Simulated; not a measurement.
# SmBiPt, from a guessed structure to a relaxed one

Starting from a made-up structure for SmBiPt, the aim is the relaxed cell, its shortest contacts and, where a second run follows, its electronic structure.

Main program and level: unnamed code; DFT, PBE, plane-wave PAW, default files, scalar-relativistic, ferromagnetic start, cell and ions relaxed at zero pressure, in the first sound run; inputs show where later runs differ.

In doubt: a part-filled 4f shell, where there is one, can sit in one of many states, so energies may not be the lowest and differences between runs may mislead; derivatives with an open 4f shell can jump between states, which bears on forces and vibrations.

### Step 1. The starting structure

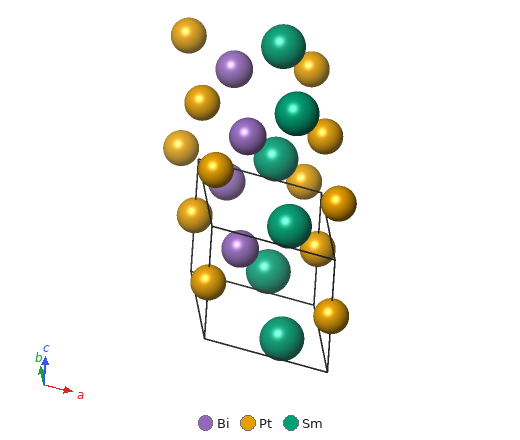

The starting structure, seen from a free direction (bismuth purple, platinum orange, samarium teal). 1×2×2 cells are drawn. Some periodic images of atoms are drawn too.

### Step 2. Relaxation of the guess

The guessed cell has no reason to be at equilibrium. It is relaxed with the atoms, within the space group of the guess.

Contents of input.yaml:

```yaml
crystal:
  lattice:
    - [4.44, 0.0, 0.0]
    - [-2.22, 3.845152793, 0.0]
    - [0.0, 0.0, 4.262]
  atoms:
    - { symbol: Bi, position: [0.333333333, 0.666666667, 0.5] }
    - { symbol: Pt, position: [0.0, 0.0, 0.5] }
    - { symbol: Sm, position: [0.666666667, 0.333333333, 0.0], spin: 5.0 }
magnetization:
  spin_polarized: true
kpoints:
  mp_grid: { grid: [7, 7, 6] }
scf:
  occupations: { method: fermi_dirac, width: 0.05 }
hamiltonian:
  xc: pbe
  pseudopotentials: { kind: paw }
relax:
  f_tol: 0.015
  max_steps: 70
  cell: {}
output:
  forces: true
  stress: true
```

Command:

```console
dft run input.yaml --threads 4 --pin off --max-ram 10240MiB --backend cpu --events-out ev --progress --plain --runs-dir out
```

Numbers of over 12 decimals in the logs are rounded to 6 here.

Output:

```text
Warning: where an SCF of this run starts from atoms to list the orders of its open shells, Sm (site 2, from 0) starts with 5.22 μB on its 4f shell, in the place of the 5.00 μB that the deck gives it: an open f shell starts with all that it can hold by Hund's first rule. To start from spheres of the given moment, type scf.initial_density.shell_occupations: []
Engine: dft, x86_64-unknown-linux-gnu
Pseudopotentials: kind: paw
Pseudopotential: Bi, paw, valence charge 15, recommended cutoff 420 eV (normal), Bi.paw
Pseudopotential: Pt, paw, valence charge 18, recommended cutoff 420 eV (normal), Pt.paw
Pseudopotential: Sm, paw, valence charge 16, recommended cutoff 420 eV (normal), Sm.paw
Functional definition: PBE
  parameter kappa = 0.804
  parameter beta = 0.066725
  exchange = pbe_x(kappa = kappa, mu = beta*pi^2/3)
  correlation = pbe_c(beta = beta)
Crystal: 3 atoms, lattice volume = 72.763 Å³
Basis set: ecut = 420 eV, 1425 PW (Γ), exchange–correlation on 60×60×60 points (8 copies of the dense FFT grid, shifted against one another)
Bands: 33, of which v1, the nominal top of the filled ones, is band 25 counted from 1 (24 counted from 0)
Symmetry: 12 space group operations
Space group: P-6m2 (ITA 187), of the structure as read, at distance tolerance 4.2e-5 Å
Magnetic group: BNS 187.209 (UNI 1439), of the structure as read, at distance tolerance 4.2e-5 Å
k-points: 32 of 294 (time reversal used)
Non-local potential: Bi, projectors of the file, l = 0: 2, l = 1: 2, l = 2: 2, l = 3: 2
Non-local potential: Pt, projectors of the file, l = 0: 3, l = 1: 2, l = 2: 2, l = 3: 1
Non-local potential: Sm, projectors of the file, l = 0: 3, l = 1: 2, l = 2: 2, l = 3: 3
PAW form: soft (Blöchl's): semilocal exchange-correlation on the pseudo side does not see the compensation charge
PAW one-centre angular grid: Bi, 590 points (default); XC on 64 Gauss nodes
PAW one-centre angular grid: Pt, 590 points (default); XC on 64 Gauss nodes
PAW one-centre angular grid: Sm, 590 points (default); XC on 64 Gauss nodes
Initial density: superposition of atomic densities (chi_scale 0.1, normalization cell, long waves kept (reshape's long-wave potential 0.00 eV rms))
Starting moments: Σ|m| = 5 μB on 1 of 3 sites
Initial wavefunctions: pseudopotential atomic-orbital guess
Functional: x = pbe(κ = 0.804, μ = 0.219515), c = pbe(β = 0.066725)
SCF iter   1: F=—  HF=-33171.655300 eV  |F-HF|=—  |Δ(HF+E_count)|=         —  Δρ=1.24e-1 (↑1.24e-1 ↓9.36e-2)  dr2=7.11e1  dr2_m=6.38e-1  M=5.824 μB ∫|m|=6.301 μB  β_m=0.30  ethr=3.10e-3  ⟨swp⟩=5.4  Hψ=7591  notcnv=0
Mixer restart at iter 1: flushing history
preconditioner: auto → Kerker (q_TF=auto, 2.554 Å⁻¹)  [metal: Δε(μ)=0.003 eV  Ē_g=13.207 eV  σ=0.050 eV  W_gap=0.01  n_scr=20 (ndim 8)  ℏωp=27.2 eV  f_vac=0.000  D(μ)=15.26/eV (n_scr^D=290)]
spin=Collinear: Kerker preconditioning applied to the charge; magnetization (m = ρ↑ − ρ↓) channel mixes plain (no charge-response kernel on spin).
SCF iter   2: F=—  HF=-33165.848679 eV  |F-HF|=—  |Δ(HF+E_count)|=    5.81e0  Δρ=3.15e-2 (↑3.15e-2 ↓1.81e-2)  dr2=3.29e0  dr2_m=7.91e-2  M=5.648 μB ∫|m|=5.882 μB  β_m=0.33  ethr=3.10e-3  ⟨swp⟩=3.5  Hψ=5040  notcnv=0  defer=101
SCF iter   3: F=—  HF=-33165.771313 eV  |F-HF|=—  |Δ(HF+E_count)|=   7.74e-2  Δρ=1.74e-2 (↑1.74e-2 ↓8.41e-3)  dr2=8.09e-1  dr2_m=2.72e-2  M=5.643 μB ∫|m|=5.877 μB  β_m=0.67  ethr=3.10e-3  ⟨swp⟩=2.9  Hψ=3578  notcnv=0  defer=95
SCF iter   4: F=—  HF=-33165.886072 eV  |F-HF|=—  |Δ(HF+E_count)|=   1.15e-1  Δρ=6.81e-3 (↑6.81e-3 ↓4.33e-3)  dr2=9.37e-2  dr2_m=5.68e-3  M=5.641 μB ∫|m|=5.906 μB  β_m=0.69  ethr=1.65e-3  ⟨swp⟩=3.9  Hψ=5004  notcnv=0  defer=75
SCF iter   5: F=—  HF=-33165.878952 eV  |F-HF|=—  |Δ(HF+E_count)|=   7.12e-3  Δρ=2.32e-3 (↑2.32e-3 ↓1.78e-3)  dr2=1.49e-2  dr2_m=4.93e-4  M=5.647 μB ∫|m|=5.914 μB  β_m=0.73  ethr=1.91e-4  ⟨swp⟩=3.2  Hψ=3655  notcnv=0  defer=52
SCF iter   6: F=—  HF=-33165.881958 eV  |F-HF|=—  |Δ(HF+E_count)|=   3.01e-3  Δρ=2.10e-3 (↑2.10e-3 ↓7.07e-4)  dr2=1.90e-3  dr2_m=6.54e-4  M=5.637 μB ∫|m|=5.903 μB  β_m=0.86  ethr=3.04e-5  ⟨swp⟩=2.2  Hψ=3511  notcnv=0  defer=52
SCF iter   7: F=—  HF=-33165.888832 eV  |F-HF|=—  |Δ(HF+E_count)|=   6.87e-3  Δρ=1.51e-3 (↑1.51e-3 ↓2.90e-4)  dr2=5.28e-4  dr2_m=3.56e-4  M=5.633 μB ∫|m|=5.897 μB  β_m=0.93  ethr=3.88e-6  ⟨swp⟩=2.1  Hψ=3962  notcnv=0  defer=52
SCF iter   8: F=—  HF=-33165.893575 eV  |F-HF|=—  |Δ(HF+E_count)|=   4.74e-3  Δρ=8.55e-4 (↑8.55e-4 ↓1.96e-4)  dr2=3.36e-4  dr2_m=1.46e-4  M=5.623 μB ∫|m|=5.884 μB  β_m=0.97  ethr=1.08e-6  ⟨swp⟩=2.5  Hψ=4013  notcnv=0  defer=52
SCF iter   9: F=—  HF=-33165.893925 eV  |F-HF|=—  |Δ(HF+E_count)|=   3.50e-4  Δρ=3.43e-4 (↑3.43e-4 ↓1.19e-4)  dr2=4.63e-5  dr2_m=1.73e-5  M=5.625 μB ∫|m|=5.886 μB  β_m=0.92  ethr=6.86e-7  ⟨swp⟩=2.0  Hψ=3835  notcnv=0  defer=52
SCF iter  10: F=—  HF=-33165.894128 eV  |F-HF|=—  |Δ(HF+E_count)|=   2.03e-4  Δρ=8.90e-5 (↑8.90e-5 ↓3.00e-5)  dr2=5.51e-6  dr2_m=1.19e-6  M=5.623 μB ∫|m|=5.884 μB  β_m=0.96  ethr=9.44e-8  ⟨swp⟩=2.5  Hψ=3666  notcnv=0  defer=52
SCF iter  11: F=—  HF=-33166.109756 eV  |F-HF|=—  |Δ(HF+E_count)|=         —  Δρ=1.12e-2 (↑1.12e-2 ↓7.67e-5)  dr2=1.03e-2  dr2_m=2.10e-2  M=5.617 μB ∫|m|=5.891 μB  β_m=1.00  ethr=1.12e-8  ⟨swp⟩=2.2  Hψ=3525  notcnv=0  defer=52
Mixer restart at iter 11: flushing history
SCF iter  12: F=—  HF=-33165.885391 eV  |F-HF|=—  |Δ(HF+E_count)|=   2.24e-1  Δρ=7.83e-4 (↑7.83e-4 ↓2.98e-4)  dr2=2.46e-4  dr2_m=8.99e-5  M=5.617 μB ∫|m|=5.893 μB  β_m=0.96  ethr=1.02e-4  ⟨swp⟩=2.5  Hψ=3222  notcnv=0  defer=52
SCF iter  13: F=—  HF=-33165.885825 eV  |F-HF|=—  |Δ(HF+E_count)|=   4.33e-4  Δρ=3.99e-4 (↑3.99e-4 ↓9.52e-5)  dr2=7.91e-5  dr2_m=3.12e-5  M=5.614 μB ∫|m|=5.892 μB  β_m=0.98  ethr=5.01e-7  ⟨swp⟩=2.1  Hψ=3961  notcnv=0  defer=52
SCF iter  14: F=—  HF=-33165.885877 eV  |F-HF|=—  |Δ(HF+E_count)|=         —  Δρ=3.39e-4 (↑3.39e-4 ↓5.54e-5)  dr2=7.53e-5  dr2_m=2.07e-5  M=5.616 μB ∫|m|=5.894 μB  ethr=1.62e-7  ⟨swp⟩=2.0  Hψ=3818  notcnv=0  defer=52
Mixer restart at iter 14: flushing history
SCF iter  15: F=—  HF=-33165.894732 eV  |F-HF|=—  |Δ(HF+E_count)|=         —  Δρ=3.04e-5 (↑3.04e-5 ↓1.37e-5)  dr2=7.54e-7  dr2_m=2.02e-7  M=5.623 μB ∫|m|=5.884 μB  β_m=0.98  ethr=1.12e-8  ⟨swp⟩=4.6  Hψ=4823  notcnv=0  defer=49
SCF iter  16: F=—  HF=-33165.894732 eV  |F-HF|=—  |Δ(HF+E_count)|=   5.68e-7  Δρ=1.54e-5 (↑1.54e-5 ↓6.88e-6)  dr2=1.73e-7  dr2_m=4.37e-8  M=5.623 μB ∫|m|=5.884 μB  β_m=0.99  ethr=1.54e-9  ⟨swp⟩=2.0  Hψ=3910  notcnv=0  defer=49
[...]
SCF iter   8: F=—  HF=-33166.368961 eV  |F-HF|=—  |Δ(HF+E_count)|=   5.62e-9  Δρ=7.10e-6 (↑7.10e-6 ↓2.35e-6)  dr2=8.86e-8  dr2_m=8.08e-9  M=5.695 μB ∫|m|=5.876 μB  β_m=0.91  ethr=2.86e-10  ⟨swp⟩=2.0  Hψ=3324  notcnv=0
SCF iter   9: F=—  HF=-33166.368961 eV  |F-HF|=—  |Δ(HF+E_count)|=   4.04e-8  Δρ=3.85e-6 (↑3.85e-6 ↓1.09e-6)  dr2=2.50e-8  dr2_m=2.37e-9  M=5.695 μB ∫|m|=5.876 μB  β_m=0.95  ethr=1.81e-10  ⟨swp⟩=2.0  Hψ=3452  notcnv=0
SCF iter  10: F=-33166.368961 eV  HF=-33166.368961 eV  |F-HF|=2.69e-8  |Δ(HF+E_count)|=   5.65e-9  Δρ=5.14e-6 (↑5.14e-6 ↓5.90e-7)  dr2=2.74e-8  dr2_m=4.63e-9  M=5.695 μB ∫|m|=5.876 μB  ethr=5.10e-11  ⟨swp⟩=2.9  Hψ=8355  notcnv=0
SCF 3 converged in 10 iterations: F = -33166.368961 eV  dr2 = 2.74e-8
relax step   3: F+E_penalty+E_count = -33166.36896146 eV  Δ(F+E_penalty+E_count) = -3.029e-2 eV  max|allowed force component| = 4.626e-17 eV/Å  Δτ_max = 0.0000 Å  P = +0.325 GPa  Ω = 80.758 Å³  energy of the carried Pulay correction = -3.397e-3 eV  (10 SCF iters, dr2 threshold 3.00e-7 eV, accepted)
[...]
relax step   4: F+E_penalty+E_count = -33166.38538317 eV  Δ(F+E_penalty+E_count) = -1.642e-2 eV  max|allowed force component| = 1.789e-16 eV/Å  Δτ_max = 0.0000 Å  P = -0.289 GPa  Ω = 79.956 Å³  energy of the carried Pulay correction = -3.202e-3 eV  (11 SCF iters, dr2 threshold 3.00e-7 eV, accepted)
[...]
relax step   5: F+E_penalty+E_count = -33166.38684816 eV  Δ(F+E_penalty+E_count) = -1.465e-3 eV  max|allowed force component| = 1.249e-16 eV/Å  Δτ_max = 0.0000 Å  P = -0.140 GPa  Ω = 79.231 Å³  energy of the carried Pulay correction = -2.963e-3 eV  (10 SCF iters, dr2 threshold 3.00e-7 eV, accepted)
[...]
relax step   6: F+E_penalty+E_count = -33166.38701097 eV  Δ(F+E_penalty+E_count) = -1.628e-4 eV  max|allowed force component| = 3.223e-16 eV/Å  Δτ_max = 0.0000 Å  P = +0.034 GPa  Ω = 79.126 Å³  energy of the carried Pulay correction = -2.915e-3 eV  (8 SCF iters, dr2 threshold 1.07e-7 eV, accepted)
[...]
relax step   7: F+E_penalty+E_count = -33166.38945039 eV  Δ(F+E_penalty+E_count) = -2.439e-3 eV  max|allowed force component| = 3.593e-16 eV/Å  Δτ_max = 0.0000 Å  P = +0.040 GPa  Ω = 79.126 Å³  stress off target by 5.45e-2 GPa  SCF on the basis re-selected at this cell (its energy is not comparable with the rows above)  (12 SCF iters)
[...]
relax step   8: F+E_penalty+E_count = -33166.38944585 eV  Δ(F+E_penalty+E_count) = +4.544e-6 eV  max|allowed force component| = 5.505e-16 eV/Å  Δτ_max = 0.0000 Å  P = +0.001 GPa  Ω = 79.157 Å³  energy of the carried Pulay correction = -1.148e-5 eV  (8 SCF iters, dr2 threshold 7.41e-9 eV, accepted)
iter 1 solved again at ethr=7.00e-8 eV; its pass at ethr=3.10e-3 eV (dr2=3.43e-5 eV) is discarded
SCF iter   1: F=—  HF=-33166.389458 eV  |F-HF|=—  |Δ(HF+E_count)|=         —  Δρ=6.02e-7 (↑6.02e-7 ↓5.16e-7)  dr2=2.05e-10  dr2_m=4.82e-11  M=5.703 μB ∫|m|=5.872 μB  β_m=0.65  ethr=7.00e-8  ⟨swp⟩=4.3  Hψ=15037  notcnv=0
eigensolver tolerance schedule: the retry pair's looser diagonalisation over-reported the residual by 167389.70 of it (diagonalisation noise at an unbounded share of the residual, at the tolerance the schedule requests for it); recorded, not acted on — ethr = c·dr2/N_el stays at c = 1.0e-1
spin=Collinear: Kerker preconditioning applied to the charge; magnetization (m = ρ↑ − ρ↓) channel mixes plain (no charge-response kernel on spin).
SCF iter   2: F=—  HF=-33166.389459 eV  |F-HF|=—  |Δ(HF+E_count)|=   9.35e-7  Δρ=3.57e-7 (↑3.57e-7 ↓2.70e-7)  dr2=2.14e-10  dr2_m=7.64e-12  M=5.703 μB ∫|m|=5.872 μB  β_m=0.62  ethr=1.00e-12  ⟨swp⟩=4.3  Hψ=6631  notcnv=0
SCF iter   3: F=—  HF=-33166.389459 eV  |F-HF|=—  |Δ(HF+E_count)|=    0.00e0  Δρ=2.12e-7 (↑2.12e-7 ↓1.19e-7)  dr2=6.45e-11  dr2_m=4.90e-12  M=5.703 μB ∫|m|=5.872 μB  β_m=0.72  ethr=1.00e-12  ⟨swp⟩=2.0  Hψ=2254  notcnv=0
SCF iter   4: F=—  HF=-33166.389459 eV  |F-HF|=—  |Δ(HF+E_count)|=  7.28e-12  Δρ=5.57e-8 (↑5.57e-8 ↓3.61e-8)  dr2=6.11e-12  dr2_m=5.31e-13  M=5.703 μB ∫|m|=5.872 μB  β_m=0.81  ethr=1.00e-12  ⟨swp⟩=1.2  Hψ=2127  notcnv=0
SCF iter   5: F=—  HF=-33166.389459 eV  |F-HF|=—  |Δ(HF+E_count)|=  7.28e-12  Δρ=4.45e-8 (↑4.45e-8 ↓1.74e-8)  dr2=3.31e-12  dr2_m=3.02e-13  M=5.703 μB ∫|m|=5.872 μB  β_m=0.76  ethr=1.00e-12  ⟨swp⟩=1.0  Hψ=2112  notcnv=0
SCF iter   6: F=—  HF=-33166.389459 eV  |F-HF|=—  |Δ(HF+E_count)|=  7.28e-12  Δρ=3.30e-8 (↑3.30e-8 ↓1.21e-8)  dr2=8.46e-13  dr2_m=1.74e-13  M=5.703 μB ∫|m|=5.872 μB  β_m=0.88  ethr=1.00e-12  ⟨swp⟩=1.0  Hψ=2112  notcnv=0
SCF iter   7: F=-33166.389459 eV  HF=-33166.389459 eV  |F-HF|=2.91e-11  |Δ(HF+E_count)|=  1.46e-11  Δρ=1.72e-7 (↑1.72e-7 ↓1.78e-8)  dr2=2.79e-11  dr2_m=5.32e-12  M=5.703 μB ∫|m|=5.872 μB  ethr=1.00e-12  ⟨swp⟩=3.9  Hψ=8138  notcnv=0
SCF 9 converged in 7 iterations: F = -33166.389459 eV  dr2 = 2.79e-11
relax step   9: F+E_penalty+E_count = -33166.38945903 eV  Δ(F+E_penalty+E_count) = -1.318e-5 eV  max|allowed force component| = 6.615e-16 eV/Å  Δτ_max = 0.0000 Å  P = +0.001 GPa  Ω = 79.157 Å³  stress off target by 1.72e-3 GPa  SCF on the basis re-selected at this cell (its energy is not comparable with the rows above)  (7 SCF iters)
basis re-selected at this cell: Δ(F+E_penalty+E_count) = -1.318e-5 eV, ΔP = -0.000 GPa vs the last step (what re-selecting the basis moved, of the pressure what is left beyond the Pulay correction that the steps carried, after the strain that the cell walked since its last selection, with what the two solves' SCF thresholds leave and, on support functions, any second-order correction that the steps lacked; it is no m [...]
SCF converged after 7 iterations
Magnetization: 5.7032 μB (27.3516 up, 21.6484 down)
Absolute magnetization: 5.8727 μB (∫|ρ↑−ρ↓|, with the PAW one-centre terms)
Spin contamination: 0.0977 ħ² per cell (⟨S²⟩ above its minimum at these occupations)
Per-site moments (μB) at R_I (Å): [(-0.017214, 1.134743), (-0.053698, 1.134743), (5.656641, 1.406125)]
Free energy (F): -33166.389459 eV
Harris-Foulkes:  -33166.389459 eV  (|F-HF|=2.91e-11)
Internal energy: -33166.298276 eV  (E = F + TS)
E sigma→0 (E₀):  -33166.343867 eV
Entropy (-TS):   -0.091183 eV (-30.394 meV/atom)
Fermi energy:    13.836322 eV
--- Per-component energies (eV) ---
  E_band       = -310.205178
  E_kinetic    = 1276.652498
  E_local      = -5014.518478  (includes V_loc(G=0)·N_el)
  E_nonlocal   = 1162.671688
  E_hartree    = 1849.259588
  E_xc         = -588.755162
  E_vxc        = -639.108318  (∫ρ·V_xc dr)
  E_paw        = -26346.095218  (= ΣΔE_a)
  E_vpaw       = -794.421629  (= ΣTr[D̂ρ^β])
  E_aug_tail   = -0.000244  (compensation charges beyond the density's cutoff)
  E_ewald      = -5505.512948
  E_smearing   = -0.091183  (= −TS)
  E_closure    = -0.000000  (closes the sum)
  Σ components = -33166.389459   (vs F -33166.389459, Δ=0.00e0)
--- Forces (eV/Å), atoms counted from 1 ---
  atom   1  Bi     0.00000000     0.00000000     0.00000000
  atom   2  Pt     0.00000000    -0.00000000    -0.00000000
  atom   3  Sm    -0.00000000     0.00000000     0.00000000
  max |Σ_I F_I| component: 4.58e-16 eV/Å
--- Stress (GPa, compression-positive) ---
        0.001716      -0.000000       0.000000
        0.000000       0.001716       0.000000
        0.000000       0.000000      -0.000565
  P = ⅓ Tr σ = 0.0010 GPa (0.010 kbar)
--- Relaxed structure (7 steps of the walk, 7 accepted, 2 SCFs on fresh bases) ---
  F+E_penalty+E_count = -33166.38945903 eV   max|allowed force component| = 6.615e-16 eV/Å   (the final SCF, on the basis selected at the relaxed cell)
  cell:  # Å, volume = 79.1566 Å³
    - [4.764683, 0, 0.0]
    - [-2.382342, 4.126337, 0.0]
    - [0.0, 0.0, 4.026133]
  atoms:
    - { symbol: Bi, position: [0.333333, 0.666667, 0.500000] }
    - { symbol: Pt, position: [0, 0, 0.500000] }
    - { symbol: Sm, position: [0.666667, 0.333333, 0.0] }
```

It took 45 s on 4 threads of Intel Xeon Platinum 8488C (Sapphire Rapids), shared host; peak memory 0.58 GiB; 2.8 min of CPU time.

The steps of the relaxation:

```csv
step,energy less that of the first step (eV),largest force component (eV/Å),pressure (GPa),volume (Å³)
1,0.0000,0.0000,13.35,72.76
2,-0.4439,0.0000,1.57,80.43
3,-0.4742,0.0000,0.33,80.76
4,-0.4906,0.0000,-0.29,79.96
5,-0.4921,0.0000,-0.14,79.23
6,-0.4923,0.0000,0.03,79.13
7*,-0.4947,0.0000,0.04,79.13
8,-0.4947,0.0000,0.00,79.16
9*,-0.4947,0.0000,0.00,79.16
```

Relaxation steps marked * repeat the geometry before them on a plane-wave basis chosen anew for their cell, so energy and pressure can jump there.

The run keeps the 12 symmetry operations that it works with, so distortions that break them were not tested.

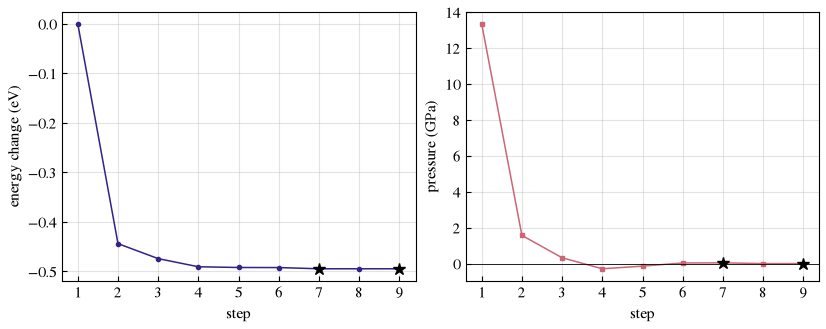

Energy and pressure along the relaxation. Stars mark steps on a basis chosen anew.

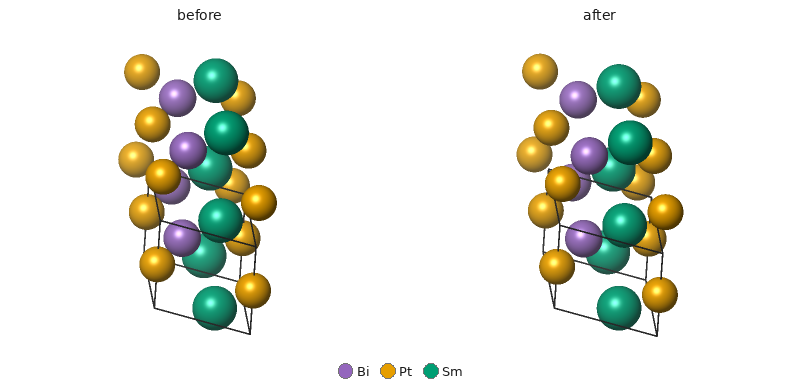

The structure before and after the relaxation, drawn at the same scale.

```csv
"conventional cell, symmetrised",before,after,change
a (Å),4.440,4.765,+7.3 %
b (Å),4.440,4.765,+7.3 %
c (Å),4.262,4.026,-5.5 %
volume (Å³/atom),24.25,26.39,+8.8 %
```

The relaxed structure:

```
Bi Pt Sm
1.0
     4.76468    0.00000    0.00000
    -2.38234    4.12634    0.00000
     0.00000    0.00000    4.02613
Bi Pt Sm
1 1 1
Direct
  0.33333 0.66667 0.50000
  0.00000 0.00000 0.50000
  0.66667 0.33333 0.00000
```

Numbers from this step:

```
free energy             : -33166.3895 eV
energy at zero smearing : -33166.3439 eV
smearing term TS        : 0.09118 eV
Fermi energy            : 13.84 eV
magnetization           : 5.703 μB
absolute magnetization  : 5.873 μB
site moments            : -0.01721, -0.05370, 5.657 μB
electrons               : 49
symmetry operations     : 12
pressure                : 9.55e-4 GPa
```

Site moment by atom:

```csv
atom,site moment (μB)
Bi1,-0.02
Pt2,-0.05
Sm3,5.66
```

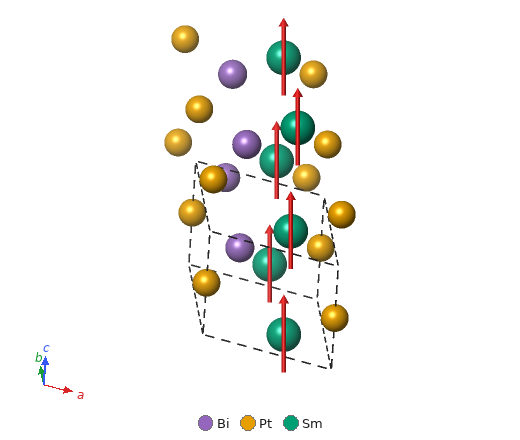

Site moment as arrows, the longest 5.66 μB. Up and down stand for the sign. Arrows give size and sign along the axis of quantisation, drawn up and down the page. 1×2×2 cells are drawn. Some periodic images of atoms are drawn too.

Shortest distances by pair of elements, guess and relaxed (not always the same contact):

```csv
pair,guess (Å),relaxed (Å)
Bi–Pt,2.563,2.751
Bi–Sm,3.334,3.409
Pt–Sm,3.334,3.409
Bi–Bi,4.262,4.026
Pt–Pt,4.262,4.026
```

The relaxation ends with a pressure of 0.00 GPa.

(Part 1 of 2 ends here.)

[Logs are printed without paths, hosts, clocks, repeated set-up lines and the standing remarks that a program may print on its own settings, such as how far it seeks lower states.]

[Hosts, paths, dates, database ids (printed as entryN), source tags and the programs' standing remarks are cut or masked in the printed files.]
